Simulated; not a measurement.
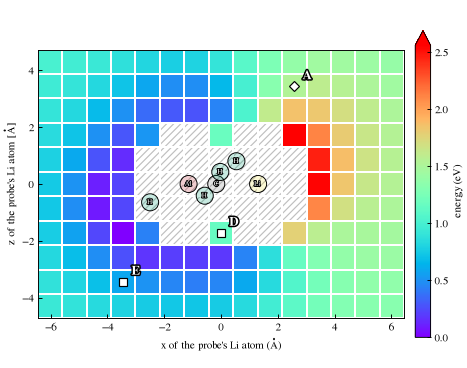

CH₄AlLi (SMILES [Li][CH2][AlH2]) with the probe Li+. The probe is moved over the plane through the molecule's long axis and the normal of its main plane. Coordinates scanned: (1) x of the probe's Li atom; (2) z of the probe's Li atom. Nothing is relaxed (molecule and probe rigid). Grid: 15 × 11 points. At 29 points there is no value (left out of the scan, as a rule where atoms come close). Energies: eV, counted from the lowest grid point. Energies and slopes of some neighbouring points disagree (a jump in structure or state, or too coarse a mesh). Method: RKS r2SCAN-D4/def2-TZVP.

The picture shows one coloured cell a grid point, labelled circles for the molecule's atoms, projected on the plane, one colour for all values above the top of the scale, hatched blanks where no value was computed, lettered points.

**Is A the lowest point of the computed grid?**

No. A lies 1.53 eV above the lowest grid point, which is at x of the probe's Li atom = −3.44 Å, z of the probe's Li atom = −1.72 Å [nearest 1 H at 1.81 Å].

**Rank the lettered points by energy, lowest first.**

E (0.59 eV), D (1.16 eV), A (1.53 eV).

Run time: the run behind this (8 atoms in its input) took 8.3 min on one thread of Intel Xeon 6975P-C (Granite Rapids). The command was `dft run input.yaml --threads 1 --pin off --max-ram 2560MiB --backend cpu --events-out ev --progress --plain --runs-dir out`. The host was shared, and the program was a development build.
